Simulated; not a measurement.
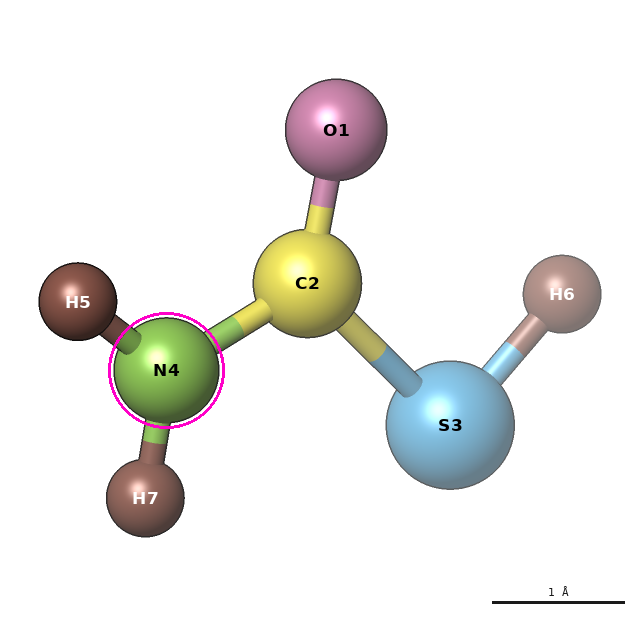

Orthographic view. Atoms fade into the background with distance from the viewer. Computed geometry: PBE0-D4/def2-TZVP optimisation.

### Which atoms are bonded to the circled atom?

The circled atom is N4; it is bonded to C2, H5, H7.

### Which two atoms are farthest apart in space?

H5 and H6, 4.31 Å.

### What is the shortest path along bonds from the circled atom to H6?

N4–C2–S3–H6, 3 bonds; through space the two are 3.51 Å apart.

### Which atom is nearest the viewer?

H5, 1.0 Å in front of the mean position.

Run time: the PBE0-D4/def2-TZVP relaxation behind this (7 atoms in its input) took 11 s of wall time on 4 threads (processor not recorded). The program was a development build.
